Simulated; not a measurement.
## CH$_{10}$ClNOSi: molecular dynamics (part 1 of 4)

System: CH$_{10}$ClNOSi.
Method: UKS PBE0/STO-3G.

It belongs to a series of runs on one base structure; here: dynamics from the start. Figures and captions count atoms from 1; the log counts them from 0 in places.

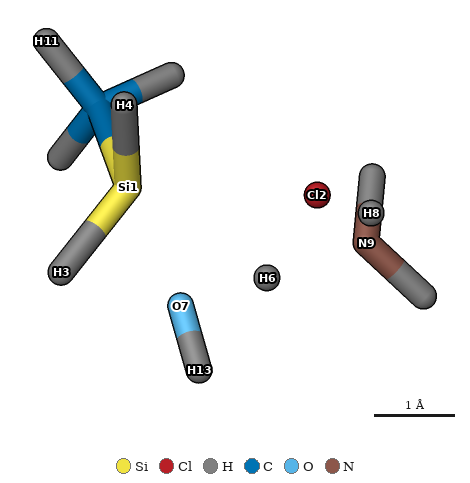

The input geometry (stick view, seen at a tilt; atoms are numbered from 1 in the order of the input). Bond lengths as drawn: C–H 1.08 to 1.09 Å, C–Si 1.90 Å, H–N 1.01 Å, H–O 0.96 Å and H–Si 1.46 to 1.48 Å.

### Summary

| quantity | value |
| --- | --- |
| outcome | finished |
| mean temperature over the second half | 589 K |
| trajectory | 150 steps, 75 fs |
| ensemble | nve |
| temperature in the input | 300.0 K |
| time step | 0.5 fs |
| potential energy (last step) | −24836.4409 eV |
| mean-field energy (last step) | −24836.4409 eV |
| largest force (length of the vector) (last step) | 6.554 eV/Å |
| hardware | 1 thread of Arm Neoverse V1, 24 GiB of memory available, shared host |
| wall time | 13 min |
| peak memory | 0.17 GiB |

So short a trajectory is not equilibrated.

### Input
```yaml
crystal:
  periodic: [false, false, false]
  atoms:
    - { symbol: Si, position_ang: [-0.6538, -1.283, 0.5689] }
    - { symbol: Cl, position_ang: [1.3706, -0.4917, 1.7825] }
    - { symbol: H, position_ang: [-0.5161, -2.6225, 0.0021] }
    - { symbol: H, position_ang: [-1.0861, -1.5611, 1.9608] }
    - { symbol: C, position_ang: [-1.897, 0.0295, -0.0031] }
    - { symbol: H, position_ang: [0.9313, 0.4602, -0.9242] }
    - { symbol: O, position_ang: [0.4616, -0.7166, -1.077] }
    - { symbol: H, position_ang: [1.6563, 0.8805, 0.7257] }
    - { symbol: "N", position_ang: [1.544, 1.5416, -0.4249] }
    - { symbol: H, position_ang: [-2.0515, -0.0259, -1.074] }
    - { symbol: H, position_ang: [-2.8526, -0.1226, 0.4861] }
    - { symbol: H, position_ang: [-1.5614, 1.0352, 0.2296] }
    - { symbol: H, position_ang: [1.2332, -1.2682, -1.2012] }
    - { symbol: H, position_ang: [2.4523, 1.7911, -0.7796] }
    - { symbol: H, position_ang: [0.9689, 2.3537, -0.2719] }
magnetization:
  spin_polarized: true
basis:
  gaussian: { orbitals: STO-3G }
hamiltonian:
  xc: pbe0
md:
  timestep: 0.5
  n_steps: 150
  ensemble: nve
  temperature: 300.0
  initial_velocities: maxwell_boltzmann
  seed: 25390
```

Run as:
```bash
dft run input.yaml --threads 1 --pin off --max-ram 2048MiB --backend cpu --events-out ev --progress --plain --runs-dir out
```

### What the program printed
```
Engine: dft, aarch64-unknown-linux-gnu
Functional definition: PBE0
  parameter a = 0.25
  parameter kappa = 0.804
  parameter beta = 0.06672455060314922
  exchange = (1 - a)*pbe_x(kappa = kappa, mu = beta*pi^2/3) + a*exact_x
  correlation = pbe_c(beta = beta)
598 factors; integrals over basis functions are off by at most 1.6e-5 eV
mean field evaluation 1: about -24834.0112 eV, gradient 1.7e1 eV
mean field evaluation 2: about -24834.2872 eV, gradient 1.7e1 eV
mean field evaluation 4: about -24836.1999 eV, gradient 6.4e-1 eV
mean field evaluation 8: about -24836.1710 eV, gradient 2.2e-2 eV
mean field -24836.17097046 eV, -912.7124486031 hartree, gradient 7.2e-5 eV, S^2 0.000000; 0 other end points of the search recorded, 0 dependent functions left out
the calculation of the forces begins
reference -24836.17099166 eV, -912.7124493822 hartree; 31, 31 occupied and 12, 12 virtual orbitals, 598 factors
md step     0: t =     0.00 fs  T =   300.0 K  F+E_penalty+E_count = -24836.17097046 eV  E_kin = 0.504114 eV  conserved = -24835.66685646 eV  (24 SCF iters)
these checks for a lower state are left out or cut short: starts, cluster_reference, orbital_swaps, neighbouring_geometries, increment
598 factors; integrals over basis functions are off by at most 1.5e-5 eV
mean field evaluation 16: about -24836.2330 eV, gradient 1.3e-1 eV
mean field -24836.23318791 eV, -912.7147350521 hartree, gradient 2.5e-5 eV, S^2 0.000000; 0 other end points of the search recorded, 0 dependent functions left out
the calculation of the forces begins
reference -24836.23320913 eV, -912.7147358320 hartree; 31, 31 occupied and 12, 12 virtual orbitals, 598 factors
md step     1: t =     0.50 fs  T =   336.4 K  F+E_penalty+E_count = -24836.23318791 eV  E_kin = 0.565303 eV  conserved = -24835.66788445 eV  (28 SCF iters)
[... from here on the SCF iterations and repeated set-up lines of each step are left out, up to the last step ...]
md step     2: t =     1.00 fs  T =   401.8 K  F+E_penalty+E_count = -24836.34501746 eV  E_kin = 0.675174 eV  conserved = -24835.66984322 eV  (29 SCF iters)
md step     3: t =     1.50 fs  T =   478.6 K  F+E_penalty+E_count = -24836.47583475 eV  E_kin = 0.804288 eV  conserved = -24835.67154625 eV  (28 SCF iters)
md step     4: t =     2.00 fs  T =   551.1 K  F+E_penalty+E_count = -24836.59832394 eV  E_kin = 0.925979 eV  conserved = -24835.67234465 eV  (26 SCF iters)
md step     5: t =     2.50 fs  T =   610.7 K  F+E_penalty+E_count = -24836.69892611 eV  E_kin = 1.026182 eV  conserved = -24835.67274375 eV  (26 SCF iters)
md step     6: t =     3.00 fs  T =   653.6 K  F+E_penalty+E_count = -24836.77209861 eV  E_kin = 1.098346 eV  conserved = -24835.67375248 eV  (26 SCF iters)
md step     7: t =     3.50 fs  T =   673.4 K  F+E_penalty+E_count = -24836.80729497 eV  E_kin = 1.131631 eV  conserved = -24835.67566441 eV  (26 SCF iters)
md step     8: t =     4.00 fs  T =   660.3 K  F+E_penalty+E_count = -24836.78653764 eV  E_kin = 1.109586 eV  conserved = -24835.67695166 eV  (26 SCF iters)
md step     9: t =     4.50 fs  T =   614.7 K  F+E_penalty+E_count = -24836.70749697 eV  E_kin = 1.032870 eV  conserved = -24835.67462675 eV  (25 SCF iters)
md step    10: t =     5.00 fs  T =   567.4 K  F+E_penalty+E_count = -24836.62194597 eV  E_kin = 0.953404 eV  conserved = -24835.66854155 eV  (27 SCF iters)
md step    11: t =     5.50 fs  T =   571.9 K  F+E_penalty+E_count = -24836.62696652 eV  E_kin = 0.960965 eV  conserved = -24835.66600162 eV  (27 SCF iters)
md step    12: t =     6.00 fs  T =   646.5 K  F+E_penalty+E_count = -24836.75963656 eV  E_kin = 1.086402 eV  conserved = -24835.67323442 eV  (26 SCF iters)
md step    13: t =     6.50 fs  T =   735.2 K  F+E_penalty+E_count = -24836.91839510 eV  E_kin = 1.235360 eV  conserved = -24835.68303504 eV  (26 SCF iters)
md step    14: t =     7.00 fs  T =   760.2 K  F+E_penalty+E_count = -24836.96217262 eV  E_kin = 1.277367 eV  conserved = -24835.68480571 eV  (26 SCF iters)
md step    15: t =     7.50 fs  T =   702.9 K  F+E_penalty+E_count = -24836.85926817 eV  E_kin = 1.181133 eV  conserved = -24835.67813552 eV  (26 SCF iters)
md step    16: t =     8.00 fs  T =   613.4 K  F+E_penalty+E_count = -24836.70077061 eV  E_kin = 1.030760 eV  conserved = -24835.67001038 eV  (26 SCF iters)
md step    17: t =     8.50 fs  T =   557.6 K  F+E_penalty+E_count = -24836.60336190 eV  E_kin = 0.936956 eV  conserved = -24835.66640562 eV  (26 SCF iters)
md step    18: t =     9.00 fs  T =   566.3 K  F+E_penalty+E_count = -24836.61987373 eV  E_kin = 0.951656 eV  conserved = -24835.66821770 eV  (24 SCF iters)
md step    19: t =     9.50 fs  T =   624.0 K  F+E_penalty+E_count = -24836.72128223 eV  E_kin = 1.048589 eV  conserved = -24835.67269372 eV  (26 SCF iters)
md step    20: t =    10.00 fs  T =   689.5 K  F+E_penalty+E_count = -24836.83512226 eV  E_kin = 1.158698 eV  conserved = -24835.67642409 eV  (26 SCF iters)
md step    21: t =    10.50 fs  T =   725.9 K  F+E_penalty+E_count = -24836.89726616 eV  E_kin = 1.219848 eV  conserved = -24835.67741790 eV  (26 SCF iters)
md step    22: t =    11.00 fs  T =   719.1 K  F+E_penalty+E_count = -24836.88416319 eV  E_kin = 1.208363 eV  conserved = -24835.67580027 eV  (27 SCF iters)
md step    23: t =    11.50 fs  T =   678.8 K  F+E_penalty+E_count = -24836.81364327 eV  E_kin = 1.140654 eV  conserved = -24835.67298937 eV  (26 SCF iters)
md step    24: t =    12.00 fs  T =   627.5 K  F+E_penalty+E_count = -24836.72490674 eV  E_kin = 1.054438 eV  conserved = -24835.67046851 eV  (27 SCF iters)
md step    25: t =    12.50 fs  T =   587.1 K  F+E_penalty+E_count = -24836.65570967 eV  E_kin = 0.986524 eV  conserved = -24835.66918519 eV  (27 SCF iters)
md step    26: t =    13.00 fs  T =   569.8 K  F+E_penalty+E_count = -24836.62693802 eV  E_kin = 0.957449 eV  conserved = -24835.66948952 eV  (28 SCF iters)
md step    27: t =    13.50 fs  T =   574.8 K  F+E_penalty+E_count = -24836.63689494 eV  E_kin = 0.965837 eV  conserved = -24835.67105778 eV  (27 SCF iters)
md step    28: t =    14.00 fs  T =   591.5 K  F+E_penalty+E_count = -24836.66662035 eV  E_kin = 0.993888 eV  conserved = -24835.67273241 eV  (26 SCF iters)
md step    29: t =    14.50 fs  T =   609.6 K  F+E_penalty+E_count = -24836.69731409 eV  E_kin = 1.024326 eV  conserved = -24835.67298823 eV  (26 SCF iters)
md step    30: t =    15.00 fs  T =   630.4 K  F+E_penalty+E_count = -24836.73105901 eV  E_kin = 1.059376 eV  conserved = -24835.67168315 eV  (26 SCF iters)
md step    31: t =    15.50 fs  T =   665.9 K  F+E_penalty+E_count = -24836.79012236 eV  E_kin = 1.118956 eV  conserved = -24835.67116658 eV  (26 SCF iters)
md step    32: t =    16.00 fs  T =   720.5 K  F+E_penalty+E_count = -24836.88382895 eV  E_kin = 1.210631 eV  conserved = -24835.67319817 eV  (26 SCF iters)
md step    33: t =    16.50 fs  T =   779.8 K  F+E_penalty+E_count = -24836.98607960 eV  E_kin = 1.310424 eV  conserved = -24835.67565577 eV  (26 SCF iters)
md step    34: t =    17.00 fs  T =   825.6 K  F+E_penalty+E_count = -24837.06350052 eV  E_kin = 1.387363 eV  conserved = -24835.67613792 eV  (26 SCF iters)
md step    35: t =    17.50 fs  T =   851.9 K  F+E_penalty+E_count = -24837.10751610 eV  E_kin = 1.431511 eV  conserved = -24835.67600478 eV  (26 SCF iters)
md step    36: t =    18.00 fs  T =   857.6 K  F+E_penalty+E_count = -24837.11834150 eV  E_kin = 1.441047 eV  conserved = -24835.67729410 eV  (26 SCF iters)
md step    37: t =    18.50 fs  T =   833.8 K  F+E_penalty+E_count = -24837.07954231 eV  E_kin = 1.401082 eV  conserved = -24835.67846046 eV  (24 SCF iters)
md step    38: t =    19.00 fs  T =   775.0 K  F+E_penalty+E_count = -24836.97872805 eV  E_kin = 1.302296 eV  conserved = -24835.67643214 eV  (25 SCF iters)
md step    39: t =    19.50 fs  T =   699.0 K  F+E_penalty+E_count = -24836.84669641 eV  E_kin = 1.174607 eV  conserved = -24835.67208966 eV  (26 SCF iters)
md step    40: t =    20.00 fs  T =   639.5 K  F+E_penalty+E_count = -24836.74425711 eV  E_kin = 1.074629 eV  conserved = -24835.66962836 eV  (26 SCF iters)
md step    41: t =    20.50 fs  T =   616.3 K  F+E_penalty+E_count = -24836.70593367 eV  E_kin = 1.035628 eV  conserved = -24835.67030562 eV  (26 SCF iters)
md step    42: t =    21.00 fs  T =   624.3 K  F+E_penalty+E_count = -24836.72080805 eV  E_kin = 1.049136 eV  conserved = -24835.67167182 eV  (26 SCF iters)
md step    43: t =    21.50 fs  T =   649.7 K  F+E_penalty+E_count = -24836.76383309 eV  E_kin = 1.091728 eV  conserved = -24835.67210463 eV  (26 SCF iters)
md step    44: t =    22.00 fs  T =   683.3 K  F+E_penalty+E_count = -24836.82033975 eV  E_kin = 1.148144 eV  conserved = -24835.67219604 eV  (26 SCF iters)
md step    45: t =    22.50 fs  T =   718.9 K  F+E_penalty+E_count = -24836.88104338 eV  E_kin = 1.208049 eV  conserved = -24835.67299450 eV  (26 SCF iters)
md step    46: t =    23.00 fs  T =   746.3 K  F+E_penalty+E_count = -24836.92877434 eV  E_kin = 1.254063 eV  conserved = -24835.67471136 eV  (26 SCF iters)
md step    47: t =    23.50 fs  T =   749.4 K  F+E_penalty+E_count = -24836.93594274 eV  E_kin = 1.259333 eV  conserved = -24835.67660929 eV  (26 SCF iters)
md step    48: t =    24.00 fs  T =   712.9 K  F+E_penalty+E_count = -24836.87543936 eV  E_kin = 1.197936 eV  conserved = -24835.67750362 eV  (26 SCF iters)
md step    49: t =    24.50 fs  T =   631.7 K  F+E_penalty+E_count = -24836.73791809 eV  E_kin = 1.061467 eV  conserved = -24835.67645059 eV  (26 SCF iters)
md step    50: t =    25.00 fs  T =   519.1 K  F+E_penalty+E_count = -24836.54540242 eV  E_kin = 0.872206 eV  conserved = -24835.67319594 eV  (26 SCF iters)
md step    51: t =    25.50 fs  T =   408.1 K  F+E_penalty+E_count = -24836.35412421 eV  E_kin = 0.685729 eV  conserved = -24835.66839525 eV  (25 SCF iters)
md step    52: t =    26.00 fs  T =   343.8 K  F+E_penalty+E_count = -24836.24194592 eV  E_kin = 0.577748 eV  conserved = -24835.66419748 eV  (27 SCF iters)
md step    53: t =    26.50 fs  T =   362.6 K  F+E_penalty+E_count = -24836.27314990 eV  E_kin = 0.609245 eV  conserved = -24835.66390503 eV  (26 SCF iters)
md step    54: t =    27.00 fs  T =   464.9 K  F+E_penalty+E_count = -24836.44990271 eV  E_kin = 0.781125 eV  conserved = -24835.66877796 eV  (26 SCF iters)
md step    55: t =    27.50 fs  T =   607.0 K  F+E_penalty+E_count = -24836.69577069 eV  E_kin = 1.020003 eV  conserved = -24835.67576743 eV  (26 SCF iters)
md step    56: t =    28.00 fs  T =   726.2 K  F+E_penalty+E_count = -24836.90068904 eV  E_kin = 1.220296 eV  conserved = -24835.68039302 eV  (23 SCF iters)
md step    57: t =    28.50 fs  T =   777.6 K  F+E_penalty+E_count = -24836.98748292 eV  E_kin = 1.306603 eV  conserved = -24835.68088020 eV  (26 SCF iters)
md step    58: t =    29.00 fs  T =   751.8 K  F+E_penalty+E_count = -24836.94185359 eV  E_kin = 1.263367 eV  conserved = -24835.67848687 eV  (26 SCF iters)
md step    59: t =    29.50 fs  T =   667.8 K  F+E_penalty+E_count = -24836.79755439 eV  E_kin = 1.122240 eV  conserved = -24835.67531450 eV  (26 SCF iters)
md step    60: t =    30.00 fs  T =   555.8 K  F+E_penalty+E_count = -24836.60642691 eV  E_kin = 0.933971 eV  conserved = -24835.67245570 eV  (26 SCF iters)
md step    61: t =    30.50 fs  T =   447.2 K  F+E_penalty+E_count = -24836.42095545 eV  E_kin = 0.751429 eV  conserved = -24835.66952664 eV  (26 SCF iters)
md step    62: t =    31.00 fs  T =   375.1 K  F+E_penalty+E_count = -24836.29628883 eV  E_kin = 0.630281 eV  conserved = -24835.66600741 eV  (26 SCF iters)
md step    63: t =    31.50 fs  T =   374.0 K  F+E_penalty+E_count = -24836.29216950 eV  E_kin = 0.628457 eV  conserved = -24835.66371211 eV  (26 SCF iters)
md step    64: t =    32.00 fs  T =   461.8 K  F+E_penalty+E_count = -24836.44252204 eV  E_kin = 0.775940 eV  conserved = -24835.66658194 eV  (26 SCF iters)
md step    65: t =    32.50 fs  T =   611.0 K  F+E_penalty+E_count = -24836.70196081 eV  E_kin = 1.026766 eV  conserved = -24835.67519529 eV  (26 SCF iters)
md step    66: t =    33.00 fs  T =   748.5 K  F+E_penalty+E_count = -24836.94199698 eV  E_kin = 1.257749 eV  conserved = -24835.68424770 eV  (26 SCF iters)
md step    67: t =    33.50 fs  T =   797.9 K  F+E_penalty+E_count = -24837.02837952 eV  E_kin = 1.340779 eV  conserved = -24835.68760010 eV  (25 SCF iters)
md step    68: t =    34.00 fs  T =   731.6 K  F+E_penalty+E_count = -24836.91237617 eV  E_kin = 1.229337 eV  conserved = -24835.68303919 eV  (26 SCF iters)
md step    69: t =    34.50 fs  T =   590.1 K  F+E_penalty+E_count = -24836.66486564 eV  E_kin = 0.991541 eV  conserved = -24835.67332463 eV  (26 SCF iters)
md step    70: t =    35.00 fs  T =   457.6 K  F+E_penalty+E_count = -24836.43369864 eV  E_kin = 0.768939 eV  conserved = -24835.66475916 eV  (26 SCF iters)
md step    71: t =    35.50 fs  T =   407.9 K  F+E_penalty+E_count = -24836.34826808 eV  E_kin = 0.685348 eV  conserved = -24835.66292018 eV  (26 SCF iters)
md step    72: t =    36.00 fs  T =   457.1 K  F+E_penalty+E_count = -24836.43630745 eV  E_kin = 0.768103 eV  conserved = -24835.66820483 eV  (26 SCF iters)
md step    73: t =    36.50 fs  T =   559.9 K  F+E_penalty+E_count = -24836.61673546 eV  E_kin = 0.940871 eV  conserved = -24835.67586471 eV  (26 SCF iters)
md step    74: t =    37.00 fs  T =   647.4 K  F+E_penalty+E_count = -24836.76847271 eV  E_kin = 1.087948 eV  conserved = -24835.68052473 eV  (24 SCF iters)
md step    75: t =    37.50 fs  T =   673.2 K  F+E_penalty+E_count = -24836.81142312 eV  E_kin = 1.131165 eV  conserved = -24835.68025822 eV  (26 SCF iters)
md step    76: t =    38.00 fs  T =   632.6 K  F+E_penalty+E_count = -24836.73950277 eV  E_kin = 1.062967 eV  conserved = -24835.67653615 eV  (26 SCF iters)
md step    77: t =    38.50 fs  T =   553.9 K  F+E_penalty+E_count = -24836.60251050 eV  E_kin = 0.930710 eV  conserved = -24835.67180007 eV  (26 SCF iters)
md step    78: t =    39.00 fs  T =   477.3 K  F+E_penalty+E_count = -24836.46994414 eV  E_kin = 0.802078 eV  conserved = -24835.66786601 eV  (27 SCF iters)
md step    79: t =    39.50 fs  T =   438.0 K  F+E_penalty+E_count = -24836.40170298 eV  E_kin = 0.735998 eV  conserved = -24835.66570484 eV  (27 SCF iters)
md step    80: t =    40.00 fs  T =   455.6 K  F+E_penalty+E_count = -24836.43129037 eV  E_kin = 0.765577 eV  conserved = -24835.66571382 eV  (26 SCF iters)
md step    81: t =    40.50 fs  T =   530.1 K  F+E_penalty+E_count = -24836.55870705 eV  E_kin = 0.890814 eV  conserved = -24835.66789305 eV  (26 SCF iters)
md step    82: t =    41.00 fs  T =   642.0 K  F+E_penalty+E_count = -24836.75054908 eV  E_kin = 1.078721 eV  conserved = -24835.67182770 eV  (26 SCF iters)
md step    83: t =    41.50 fs  T =   756.2 K  F+E_penalty+E_count = -24836.94732726 eV  E_kin = 1.270752 eV  conserved = -24835.67657536 eV  (26 SCF iters)
md step    84: t =    42.00 fs  T =   832.7 K  F+E_penalty+E_count = -24837.07975972 eV  E_kin = 1.399302 eV  conserved = -24835.68045734 eV  (25 SCF iters)
md step    85: t =    42.50 fs  T =   841.3 K  F+E_penalty+E_count = -24837.09516614 eV  E_kin = 1.413643 eV  conserved = -24835.68152349 eV  (25 SCF iters)
md step    86: t =    43.00 fs  T =   778.0 K  F+E_penalty+E_count = -24836.98614641 eV  E_kin = 1.307262 eV  conserved = -24835.67888476 eV  (26 SCF iters)
md step    87: t =    43.50 fs  T =   671.4 K  F+E_penalty+E_count = -24836.80199112 eV  E_kin = 1.128210 eV  conserved = -24835.67378081 eV  (26 SCF iters)
md step    88: t =    44.00 fs  T =   571.7 K  F+E_penalty+E_count = -24836.62912926 eV  E_kin = 0.960608 eV  conserved = -24835.66852174 eV  (25 SCF iters)
md step    89: t =    44.50 fs  T =   529.3 K  F+E_penalty+E_count = -24836.55466341 eV  E_kin = 0.889440 eV  conserved = -24835.66522294 eV  (25 SCF iters)
```
